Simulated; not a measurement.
Q: 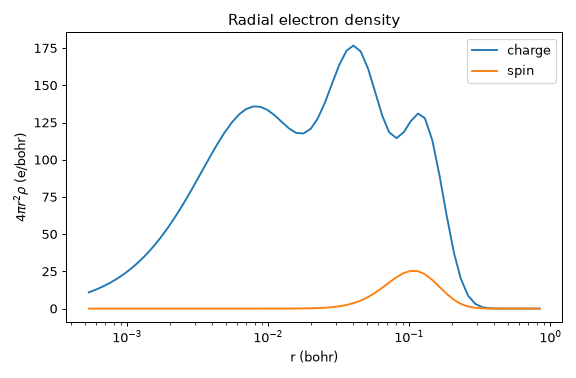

The figure shows the radial density 4 pi r^2 rho of an atom or ion with 25 electrons. Level of theory: scalar-relativistic Kohn-Sham, exchange-only LDA, spin-polarised, spherical densities, point nucleus (a radial shooting solver on a logarithmic mesh with Libxc functionals). Describe its shells and estimate the nuclear charge.

A: D(r) has 3 maxima, at r = 0.00817, 0.0402, 0.117 bohr, and minima at 0.0171, 0.0805 bohr, inside which lie 1.86, 11.04 electrons. The innermost maximum, from 1s, lies near gamma/Z bohr with gamma = sqrt(1 - (Z/c)^2) = 0.728, here 0.00774 bohr (found: 0.00817), and its height grows with Z. The curve was computed for the plutonium ion Pu69+ (Z = 94) in [Ar] 3d7; at this resolution the neighbouring elements of the same electron count fit nearly as well.

Time and hardware: the run behind this took 0.15 s on one thread (processor not recorded).
